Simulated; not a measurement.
**2H-WSSe bilayer (2H stacking) in a perpendicular field**

Aim: how the 2H-WSSe bilayer (2H stacking) screens a field along its normal, and what the field does to its bands. A positive field points along +c.

Calculated with an electronic-structure code; plane-wave DFT, PBE-D3(BJ), built-in PAW.

### 1. The starting structure

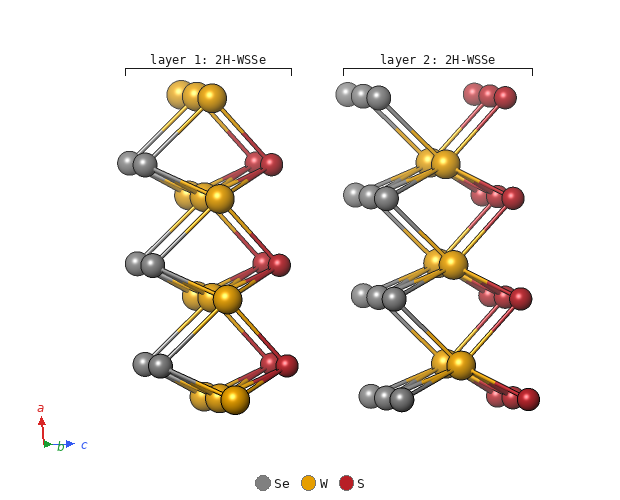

The starting structure, seen from the side, with the c axis across the page (selenium grey, tungsten orange, sulfur red). 3×2×1 cells are drawn. Bonds to atoms that aren't drawn are left out. Some periodic images of atoms are drawn too.

The cell holds 6 atoms: 2 Se, 2 W and 2 S. Its edges and angles: a = 3.250 Å, b = 3.250 Å, c = 51.560 Å, α = 90.0°, β = 90.0°, γ = 120.0°. Regions: layer 1: 2H-WSSe, 3 atoms (1 Se, 1 W and 1 S); layer 2: 2H-WSSe, 3 atoms (1 Se, 1 W and 1 S). Vacuum lies along c.

### 2. Relaxing the slab

The starting cell is a guess, so the in-plane lattice and the atoms are relaxed first, with the slab cut off from its images along the normal.

File input.yaml:

```yaml
crystal:
  lattice:
    - [3.25, 0.0, 0.0]
    - [-1.625, 2.8145825623, 0.0]
    - [0.0, 0.0, 51.5596256159]
  atoms:
    - { symbol: Se, position: [0.3333333333, 0.6666666667, 0.400507175] }
    - { symbol: W, position: [0.0, 0.0, 0.4375656275] }
    - { symbol: S, position: [0.3333333333, 0.6666666667, 0.4704225936] }
    - { symbol: Se, position: [0.0, 0.0, 0.5295774064] }
    - { symbol: W, position: [0.3333333333, 0.6666666667, 0.5666358588] }
    - { symbol: S, position: [0.0, 0.0, 0.599492825] }
  periodic: [true, true, false]
kpoints:
  mp_grid: { grid: [12, 12, 1] }
hamiltonian:
  xc: pbe
  dispersion: d3bj
scf:
  occupations: { method: fermi_dirac, width: 0.05 }
  convergence: { dr2_threshold: 1.0e-09 }
relax:
  f_tol: 0.004
  max_steps: 90
  cell: {}
output:
  write_potential: true
  write_density: true
  volumetric_format: npy
```

Started as:

```
$ dft run input.yaml --threads 2 --pin off --max-ram 3072MiB --backend cpu --events-out ev --progress --plain --runs-dir out
```

Numbers of over 12 decimals in the logs are rounded to 6 here.

The log of the run:

```text
Warning: relax.cell: scf.convergence.dr2_threshold = 1e-9 eV is looser than the 1.46180155347e-10 eV advised for a relaxation that steers and ends on the stress (1e-10 eV for each atom of the cell: 6, times the square of relax.cell.stress_2d_tol = 0.05 N/m over 20.3 Å (the atoms' height at the walk's start and 5 Å past either face), 2.468e-2 GPa, over a crystal's default 0.05). What an SCF threshold leaves in a stress goes as its square root, and in the free energy as the threshold itself, and one threshold admits the most on a small cell: [figures from the program's tests cut] Set scf.convergence.dr2_threshold to 1.46180155347e-10 eV or tighter. [rest of the remark cut]
Engine: dft, aarch64-unknown-linux-gnu
Pseudopotentials: kind: paw
Pseudopotential: Se, paw, valence charge 16, recommended cutoff 420 eV (normal), Se.paw
Pseudopotential: W, paw, valence charge 14, recommended cutoff 420 eV (normal), W.paw
Pseudopotential: S, paw, valence charge 6, recommended cutoff 420 eV (normal), S.paw
Functional definition: PBE
  parameter kappa = 0.804
  parameter beta = 0.066725
  exchange = pbe_x(kappa = kappa, mu = beta*pi^2/3)
  correlation = pbe_c(beta = beta)
Crystal: 6 atoms, lattice volume = 471.636 Å³
Basis set: ecut = 420 eV, 9425 PW (Γ), exchange–correlation on 48×48×720 points (8 copies of the dense FFT grid, shifted against one another)
Bands: 44, of which v1, the nominal top of the filled ones, is band 36 counted from 1 (35 counted from 0)
Symmetry: 6 space group operations
Space group: P3m1 (ITA 156), of the structure as read, at distance tolerance 7.8e-5 Å
k-points: 19 of 144 (time reversal used)
Non-local potential: Se, projectors of the file, l = 0: 2, l = 1: 2, l = 2: 3, l = 3: 1
Non-local potential: W, projectors of the file, l = 0: 3, l = 1: 2, l = 2: 2, l = 3: 1
Non-local potential: S, projectors of the file, l = 0: 2, l = 1: 2, l = 2: 2
PAW form: soft (Blöchl's): semilocal exchange-correlation on the pseudo side does not see the compensation charge
PAW one-centre angular grid: Se, 590 points (default); XC on 64 Gauss nodes
PAW one-centre angular grid: W, 590 points (default); XC on 64 Gauss nodes
PAW one-centre angular grid: S, 110 points (default); XC on 64 Gauss nodes
Initial density: superposition of atomic densities (neutral atoms: chi_scale 0, normalization atom), corrected by the library's trained network
Initial wavefunctions: pseudopotential atomic-orbital guess
Functional: x = pbe(κ = 0.804, μ = 0.219515), c = pbe(β = 0.066725)
SCF iter   1: F=—  HF=-33517.205468 eV  |F-HF|=—  |Δ(HF+E_count)|=         —  Δρ=3.16e-3  dr2=2.25e-1  ethr=1.77e-3  ⟨swp⟩=14.3  Hψ=4898  notcnv=0
preconditioner: auto → Resta (q_TF=auto, 1.995 Å⁻¹)  ε∞=2.7  [insulator: Δε(μ)=0.790 eV  Ē_g=7.770 eV  σ=0.050 eV  W_gap=1.00  n_scr=32 (ndim 8)  ℏωp=10.3 eV  f_vac=0.729  D(μ)=0.00/eV (n_scr^D=0)  ε∞_Penn≈2.7  vacuum switching on, ρ_ref=4.4e-3 e/Å³]
SCF iter   2: F=—  HF=-33517.243102 eV  |F-HF|=—  |Δ(HF+E_count)|=   3.76e-2  Δρ=3.65e-3  dr2=6.99e-1  ethr=3.12e-4  ⟨swp⟩=4.1  Hψ=1658  notcnv=0  defer=44  recentre
SCF iter   3: F=—  HF=-33517.195398 eV  |F-HF|=—  |Δ(HF+E_count)|=   4.77e-2  Δρ=1.82e-3  dr2=2.94e-2  ethr=3.12e-4  ⟨swp⟩=3.5  Hψ=1492  notcnv=0  defer=38
SCF iter   4: F=—  HF=-33517.199381 eV  |F-HF|=—  |Δ(HF+E_count)|=   3.98e-3  Δρ=6.90e-4  dr2=9.62e-3  ethr=4.08e-5  ⟨swp⟩=3.1  Hψ=1525  notcnv=0  defer=29
SCF iter   5: F=—  HF=-33517.198881 eV  |F-HF|=—  |Δ(HF+E_count)|=   5.00e-4  Δρ=2.48e-4  dr2=1.38e-3  ethr=1.34e-5  ⟨swp⟩=2.7  Hψ=1140  notcnv=0  defer=29
SCF iter   6: F=—  HF=-33517.198864 eV  |F-HF|=—  |Δ(HF+E_count)|=   1.76e-5  Δρ=1.59e-4  dr2=1.82e-4  ethr=1.92e-6  ⟨swp⟩=2.9  Hψ=1234  notcnv=0  defer=29
SCF iter   7: F=—  HF=-33517.198883 eV  |F-HF|=—  |Δ(HF+E_count)|=   1.88e-5  Δρ=8.49e-5  dr2=1.01e-4  ethr=2.52e-7  ⟨swp⟩=2.9  Hψ=1648  notcnv=0  defer=29
SCF iter   8: F=—  HF=-33517.198881 eV  |F-HF|=—  |Δ(HF+E_count)|=   1.46e-6  Δρ=3.31e-5  dr2=9.73e-6  ethr=1.40e-7  ⟨swp⟩=2.5  Hψ=1122  notcnv=0  defer=29
SCF iter   9: F=—  HF=-33517.198856 eV  |F-HF|=—  |Δ(HF+E_count)|=   2.49e-5  Δρ=1.96e-5  dr2=6.45e-6  ethr=1.35e-8  ⟨swp⟩=3.6  Hψ=1680  notcnv=0  defer=29
SCF iter  10: F=—  HF=-33517.198730 eV  |F-HF|=—  |Δ(HF+E_count)|=   1.27e-4  Δρ=6.28e-6  dr2=8.74e-7  ethr=8.95e-9  ⟨swp⟩=2.6  Hψ=1185  notcnv=0  defer=29
SCF iter  11: F=—  HF=-33517.198730 eV  |F-HF|=—  |Δ(HF+E_count)|=   2.17e-8  Δρ=2.65e-6  dr2=4.07e-8  ethr=1.21e-9  ⟨swp⟩=3.0  Hψ=1303  notcnv=0  defer=29
SCF iter  12: F=—  HF=-33517.198730 eV  |F-HF|=—  |Δ(HF+E_count)|=   5.50e-8  Δρ=8.27e-7  dr2=6.42e-9  ethr=5.66e-11  ⟨swp⟩=3.4  Hψ=1848  notcnv=0  defer=29
SCF iter  13: F=—  HF=-33517.198730 eV  |F-HF|=—  |Δ(HF+E_count)|=   8.41e-9  Δρ=3.63e-7  dr2=3.95e-9  ethr=8.92e-12  ⟨swp⟩=3.2  Hψ=1803  notcnv=0  defer=29
SCF iter  14: F=-33517.198730 eV  HF=-33517.198730 eV  |F-HF|=7.20e-10  |Δ(HF+E_count)|=   1.70e-9  Δρ=1.12e-7  dr2=2.27e-10  ethr=1.39e-12  ⟨swp⟩=11.6  Hψ=6937  notcnv=0
SCF 1 converged in 14 iterations: F = -33517.198730 eV  dr2 = 2.27e-10
  Residual-converged pass: ⟨swp⟩=1.2  Hψ=915  notcnv=0  max |occ|·‖R‖ = 7.0e-9 eV (tolerance 1.0e-8 eV)  dr2=2.27e-10  dr2_onsite=1.08e-11  max |Δocc| = 8.3e-14
  greatest PAW one-centre occupation: 1.000 electrons in one spin orbital (limit 2), on the Se atom at site 3 (counted from 0), in its partial waves of l = 2
relax step   1: F+E_penalty+E_count = -33517.19872989 eV  Δ(F+E_penalty+E_count) = +0.000e0 eV  max|allowed force component| = 2.706e0 eV/Å  Δτ_max = 0.0000 Å  P = -13.350 N/m  Ω = 471.636 Å³  fix = [c, alpha, beta]  reactions: c +0.000 N/m  (14 SCF iters, accepted)
Crystal: 6 atoms, lattice volume = 464.995 Å³
Basis set: ecut = 420 eV, 9233 PW (Γ), exchange–correlation on 48×48×720 points (8 copies of the dense FFT grid, shifted against one another)
Initial density: handed on by an earlier stage of this run
Initial wavefunctions: those handed on with the density
iter 1 solved again at ethr=6.86e-4 eV; its pass at ethr=3.10e-3 eV (dr2=4.94e-1 eV) is discarded
SCF iter   1: F=—  HF=-33518.298363 eV  |F-HF|=—  |Δ(HF+E_count)|=         —  Δρ=7.49e-3  dr2=5.03e-1  ethr=6.86e-4  ⟨swp⟩=2.1  Hψ=5644  notcnv=0
preconditioner: auto → Resta (q_TF=auto, 1.999 Å⁻¹)  ε∞=2.5  [insulator: Δε(μ)=1.043 eV  Ē_g=8.451 eV  σ=0.050 eV  W_gap=1.00  n_scr=32 (ndim 8)  ℏωp=10.3 eV  f_vac=0.738  D(μ)=0.00/eV (n_scr^D=0)  ε∞_Penn≈2.5  vacuum switching on, ρ_ref=5.2e-3 e/Å³]
SCF iter   2: F=—  HF=-33518.254694 eV  |F-HF|=—  |Δ(HF+E_count)|=   4.37e-2  Δρ=4.65e-3  dr2=2.72e-1  ethr=6.86e-4  ⟨swp⟩=3.8  Hψ=1666  notcnv=0
[...]
SCF iter   6: F=—  HF=-33518.271435 eV  |F-HF|=—  |Δ(HF+E_count)|=   2.73e-4  Δρ=3.05e-4  dr2=1.41e-3  ethr=1.73e-6  ⟨swp⟩=3.4  Hψ=1788  notcnv=0  defer=20
SCF iter   7: F=—  HF=-33518.271260 eV  |F-HF|=—  |Δ(HF+E_count)|=   1.76e-4  Δρ=1.90e-4  dr2=5.45e-4  ethr=1.73e-6  ⟨swp⟩=2.9  Hψ=1208  notcnv=0  defer=20
SCF iter   8: F=—  HF=-33518.271175 eV  |F-HF|=—  |Δ(HF+E_count)|=   8.49e-5  Δρ=6.63e-5  dr2=2.77e-5  ethr=7.57e-7  ⟨swp⟩=3.2  Hψ=1366  notcnv=0  defer=20
SCF iter   9: F=—  HF=-33518.271095 eV  |F-HF|=—  |Δ(HF+E_count)|=   8.04e-5  Δρ=1.15e-5  dr2=1.57e-6  ethr=3.85e-8  ⟨swp⟩=3.6  Hψ=1795  notcnv=0  defer=20
SCF iter  10: F=—  HF=-33518.270971 eV  |F-HF|=—  |Δ(HF+E_count)|=   1.24e-4  Δρ=8.25e-6  dr2=9.54e-7  ethr=2.18e-9  ⟨swp⟩=3.6  Hψ=1722  notcnv=0  defer=28
SCF iter  11: F=—  HF=-33518.270971 eV  |F-HF|=—  |Δ(HF+E_count)|=   8.67e-8  Δρ=3.52e-6  dr2=1.48e-7  ethr=1.32e-9  ⟨swp⟩=2.9  Hψ=1309  notcnv=0  defer=28
SCF iter  12: F=—  HF=-33518.270971 eV  |F-HF|=—  |Δ(HF+E_count)|=   4.06e-8  Δρ=9.12e-7  dr2=1.23e-8  ethr=2.06e-10  ⟨swp⟩=3.2  Hψ=1370  notcnv=0  defer=28
SCF iter  13: F=—  HF=-33518.270971 eV  |F-HF|=—  |Δ(HF+E_count)|=   5.90e-9  Δρ=6.43e-7  dr2=5.68e-9  ethr=1.70e-11  ⟨swp⟩=3.6  Hψ=1515  notcnv=0  defer=30
SCF iter  14: F=-33518.270971 eV  HF=-33518.270971 eV  |F-HF|=4.95e-10  |Δ(HF+E_count)|=   1.32e-9  Δρ=2.81e-7  dr2=9.20e-10  ethr=1.39e-12  ⟨swp⟩=11.5  Hψ=7042  notcnv=0
SCF 3 converged in 14 iterations: F = -33518.270971 eV  dr2 = 9.20e-10
relax step   3: F+E_penalty+E_count = -33518.27097057 eV  Δ(F+E_penalty+E_count) = -5.832e-2 eV  max|allowed force component| = 7.103e-2 eV/Å  Δτ_max = 0.1942 Å  P = +0.040 N/m  Ω = 461.477 Å³  energy of the carried Pulay correction = +3.732e-4 eV  fix = [c, alpha, beta]  reactions: c +0.000 N/m  (14 SCF iters, accepted)
[...]
relax step   4: F+E_penalty+E_count = -33518.27053310 eV  Δ(F+E_penalty+E_count) = +4.375e-4 eV  max|allowed force component| = 4.020e-2 eV/Å  Δτ_max = 0.0758 Å  P = +0.024 N/m  Ω = 462.750 Å³  energy of the carried Pulay correction = +3.260e-4 eV  fix = [c, alpha, beta]  (14 SCF iters, rejected (line search))
[...]
relax step   5: F+E_penalty+E_count = -33518.27240514 eV  Δ(F+E_penalty+E_count) = -1.435e-3 eV  max|allowed force component| = 4.859e-3 eV/Å  Δτ_max = 0.0271 Å  P = +0.044 N/m  Ω = 462.293 Å³  energy of the carried Pulay correction = +3.429e-4 eV  fix = [c, alpha, beta]  reactions: c +0.000 N/m  (12 SCF iters, accepted)
[...]
relax step   6: F+E_penalty+E_count = -33518.27246290 eV  Δ(F+E_penalty+E_count) = -5.776e-5 eV  max|allowed force component| = 2.983e-3 eV/Å  Δτ_max = 0.0090 Å  P = -0.011 N/m  Ω = 462.469 Å³  energy of the carried Pulay correction = +3.364e-4 eV  fix = [c, alpha, beta]  reactions: c -0.000 N/m  (10 SCF iters, accepted)
Initial wavefunctions: pseudopotential atomic-orbital guess (no wavefunctions were taken with the density)
iter 1 solved again at ethr=1.74e-7 eV; its pass at ethr=3.10e-3 eV (dr2=1.25e-4 eV) is discarded
SCF iter   1: F=—  HF=-33518.272228 eV  |F-HF|=—  |Δ(HF+E_count)|=         —  Δρ=1.57e-5  dr2=1.64e-7  ethr=1.74e-7  ⟨swp⟩=7.1  Hψ=9663  notcnv=0
preconditioner: auto → Resta (q_TF=auto, 2.001 Å⁻¹)  ε∞=2.5  [insulator: Δε(μ)=1.009 eV  Ē_g=8.571 eV  σ=0.050 eV  W_gap=1.00  n_scr=32 (ndim 8)  ℏωp=10.4 eV  f_vac=0.744  D(μ)=0.00/eV (n_scr^D=0)  ε∞_Penn≈2.5  vacuum switching on, ρ_ref=5.3e-3 e/Å³]
SCF iter   2: F=—  HF=-33518.272076 eV  |F-HF|=—  |Δ(HF+E_count)|=   1.52e-4  Δρ=8.05e-6  dr2=4.62e-8  ethr=2.28e-10  ⟨swp⟩=4.6  Hψ=2383  notcnv=0
SCF iter   3: F=—  HF=-33518.272076 eV  |F-HF|=—  |Δ(HF+E_count)|=   3.17e-8  Δρ=1.98e-6  dr2=5.78e-8  ethr=6.42e-11  ⟨swp⟩=3.0  Hψ=1768  notcnv=0
SCF iter   4: F=—  HF=-33518.272076 eV  |F-HF|=—  |Δ(HF+E_count)|=   5.18e-9  Δρ=8.39e-7  dr2=8.70e-9  ethr=6.42e-11  ⟨swp⟩=3.3  Hψ=1317  notcnv=0
SCF iter   5: F=-33518.272076 eV  HF=-33518.272076 eV  |F-HF|=8.73e-11  |Δ(HF+E_count)|=  2.76e-10  Δρ=3.77e-7  dr2=7.82e-10  ethr=1.39e-12  ⟨swp⟩=16.2  Hψ=7937  notcnv=0
SCF 7 converged in 5 iterations: F = -33518.272076 eV  dr2 = 7.82e-10
relax step   7: F+E_penalty+E_count = -33518.27207598 eV  Δ(F+E_penalty+E_count) = +3.869e-4 eV  max|allowed force component| = 2.931e-3 eV/Å  Δτ_max = 0.0000 Å  P = -0.006 N/m  Ω = 462.469 Å³  fix = [c, alpha, beta]  reactions: c -0.000 N/m  stress off target by 6.12e-3 N/m on what of the cell is left free  SCF on the basis re-selected at this cell (its energy is not comparable with the rows above)  (5 SCF iters)
basis re-selected at this cell: Δ(F+E_penalty+E_count) = +3.869e-4 eV, ΔP = +0.005 N/m vs the last step (what re-selecting the basis moved, of the pressure what is left beyond the Pulay correction that the steps carried, after the strain that the cell walked since its last selection, with what the two solves' SCF thresholds leave and, on support functions, any second-order correction that the steps lacked; it is no m [...]
SCF converged after 5 iterations
Free energy (F): -33518.272076 eV
Harris-Foulkes:  -33518.272076 eV  (|F-HF|=8.73e-11)
Internal energy: -33518.272074 eV  (E = F + TS)
E sigma→0 (E₀):  -33518.272075 eV
Entropy (-TS):   -0.000002 eV (-0.000 meV/atom)
Fermi energy:    -4.513477 eV
--- Per-component energies (eV) ---
  E_band       = -2284.516150
  E_kinetic    = 1356.262386
  E_local      = -478204.538671  (includes V_loc(G=0)·N_el)
  E_nonlocal   = -1132.740728
  E_hartree    = 238185.678822
  E_xc         = -938.876841
  E_vxc        = -852.059161  (∫ρ·V_xc dr)
  E_paw        = -22148.535209  (= ΣΔE_a)
  E_vpaw       = 177.207269  (= ΣTr[D̂ρ^β])
  E_aug_tail   = -0.001324  (compensation charges beyond the density's cutoff)
  E_ewald      = 229366.802019
  E_disp       = -2.322527  (pairwise vdW)
  E_smearing   = -0.000002  (= −TS)
  E_closure    = 0.000000  (closes the sum)
  Σ components = -33518.272076   (vs F -33518.272076, Δ=0.00e0)
--- Forces (eV/Å), atoms counted from 1 ---
  atom   1  Se     0.00000000    -0.00000000     0.00256440
  atom   2  W      0.00000000     0.00000000    -0.00156753
  atom   3  S     -0.00000000     0.00000000    -0.00259829
  atom   4  Se     0.00000000     0.00000000     0.00293011
  atom   5  W      0.00000000    -0.00000000     0.00120444
  atom   6  S      0.00000000     0.00000000    -0.00253926
  max |Σ_I F_I| component: 6.13e-6 eV/Å
--- 2D stress c σ (N/m, compression-positive) ---
       -0.006120       0.000000       0.000000
        0.000000      -0.006120       0.000000
        0.000000       0.000000      -0.000000
  P = ½ c Tr σ = -0.0061 N/m
--- Band table (eV; the first three rows and the last of 19) ---
  k-point 0: bands = [... 32 lower, -6.2861, -6.2861, -5.6723, -4.9819, -2.7659, -2.7659, -2.5019, -2.5019, ... 4 higher]
  k-point 1: bands = [... 32 lower, -6.4417, -6.3671, -5.6727, -5.1110, -2.9278, -2.8202, -2.7260, -2.4740, ... 4 higher]
  k-point 2: bands = [... 32 lower, -6.7112, -6.5329, -5.9617, -5.4592, -3.4941, -2.9657, -2.9566, -2.5573, ... 4 higher]
  k-point 18: bands = [... 32 lower, -7.9715, -7.4424, -5.7348, -5.0858, -3.8981, -3.2473, -2.8236, -1.9404, ... 4 higher]
  the weakly bound empty levels are not read free of the cell's end (no_gap_told)
--- Relaxed structure (6 steps of the walk, 5 accepted, 1 SCFs on fresh bases) ---
  F+E_penalty+E_count = -33518.27207598 eV   max|allowed force component| = 2.931e-3 eV/Å   (the final SCF, on the basis selected at the relaxed cell)
  cell:  # Å, volume = 462.4692 Å³
    - [3.218261, 0, 0]
    - [-1.609130, 2.787096, 0]
    - [0, 0, 51.5596256159]
  atoms:
    - { symbol: Se, position: [0.333333, 0.666667, 0.407999] }
    - { symbol: W, position: [0, -2.7755575615628914e-17, 0.441334] }
    - { symbol: S, position: [0.333333, 0.666667, 0.471235] }
    - { symbol: Se, position: [0, -2.775557561562892e-17, 0.529020] }
    - { symbol: W, position: [0.333333, 0.666667, 0.562340] }
    - { symbol: S, position: [0, -2.7755575615628914e-17, 0.592274] }
```

Run time: 5.6 min. Hardware: 2 threads of Arm Neoverse N1, shared host; peak memory 0.82 GiB; 11 min of CPU time.

The steps of the relaxation:

```
step  energy less that of the first step (eV)  largest force component (eV/Å)  volume (Å³)
   1                                   0.0000                          2.7061       471.64
   2                                  -1.0139                          0.9361       464.99
   3                                  -1.0722                          0.0710       461.48
   4                                  -1.0718                          0.0402       462.75
   5                                  -1.0737                          0.0049       462.29
   6                                  -1.0737                          0.0030       462.47
  7*                                  -1.0733                          0.0029       462.47
```

Relaxation steps marked * repeat the geometry before them on a plane-wave basis chosen anew for their cell, so energy and pressure can jump there. Relaxation step 4 was tried and not accepted.

Forces are held to the 6 operations that the run works with; a distortion that breaks them can't arise in this run.

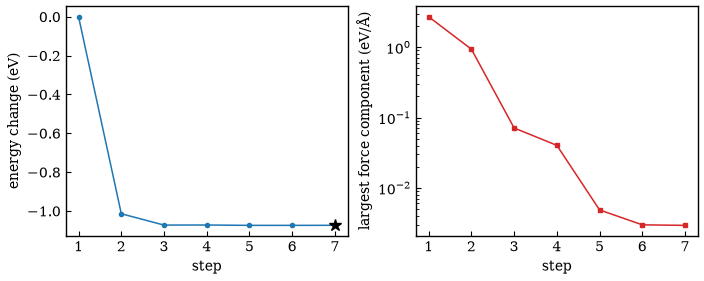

Energy and largest force along the relaxation. Stars mark steps on a basis chosen anew.

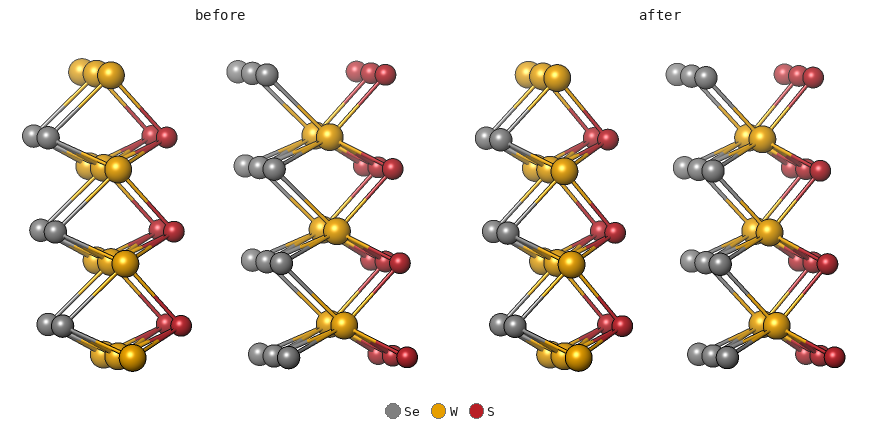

The structure before and after the relaxation, drawn at the same scale. Bonds to atoms that aren't drawn are left out.

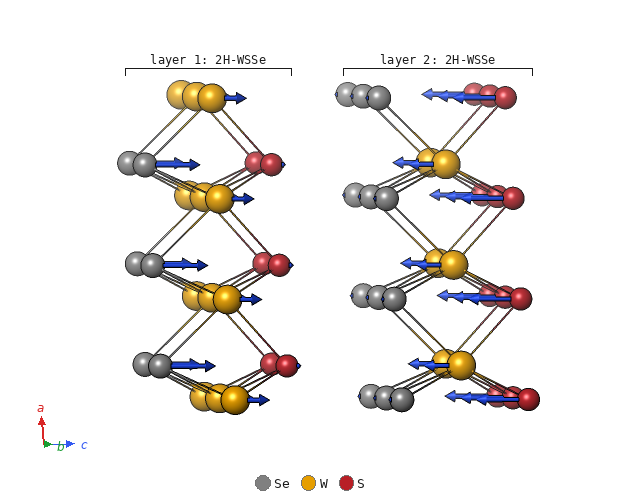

Displacements in the relaxation, exaggerated, measured against the changing cell; the longest in the cell stands for 0.39 Å. Bonds to atoms that aren't drawn are left out. 3×2×1 cells are drawn. Some periodic images of atoms are drawn too.

```
cell as run  before  after  change
      a (Å)   3.250  3.218  -1.0 %
      b (Å)   3.250  3.218  -1.0 %
```

The atoms that moved most (Å, along periodic axes as changes of fractional coordinates times the final cell, across vacuum about the mean position):

```
atom     dx     dy      dz  length
 Se1  0.000  0.000   0.386   0.386
  S6  0.000  0.000  -0.372   0.372
  W5  0.000  0.000  -0.222   0.222
  W2  0.000  0.000   0.194   0.194
  S3  0.000  0.000   0.042   0.042
 Se4  0.000  0.000  -0.029   0.029
```

Final coordinates:

```cif
data_structure
_symmetry_space_group_name_H-M 'P 1'
_symmetry_Int_Tables_number 1
_cell_length_a 3.2183
_cell_length_b 3.2183
_cell_length_c 51.5596
_cell_angle_alpha 90.000
_cell_angle_beta 90.000
_cell_angle_gamma 120.000
_cell_volume 462.47
loop_
_atom_site_label
_atom_site_type_symbol
_atom_site_fract_x
_atom_site_fract_y
_atom_site_fract_z
_atom_site_occupancy
Se1 Se 0.33333 0.66667 0.40800 1
W2 W 0.00000 0.00000 0.44133 1
S3 S 0.33333 0.66667 0.47123 1
Se4 Se 0.00000 0.00000 0.52902 1
W5 W 0.33333 0.66667 0.56234 1
S6 S 0.00000 0.00000 0.59227 1
```

The lattice constant a goes from 3.250 to 3.218 Å.

(Part 1 of 2 ends here.)

[Logs are printed without paths, hosts, clocks, repeated set-up lines and the standing remarks that a program may print on its own settings, such as how far it seeks lower states.]

[Hosts, paths, dates, database ids (printed as entryN), source tags and the programs' standing remarks are cut or masked in the printed files.]

[Maps of the electrostatic potential energy from the program leave out the sawtooth potential of an applied field or a dipole correction, so their vacuum need not be flat; planar profiles and work functions include it.]
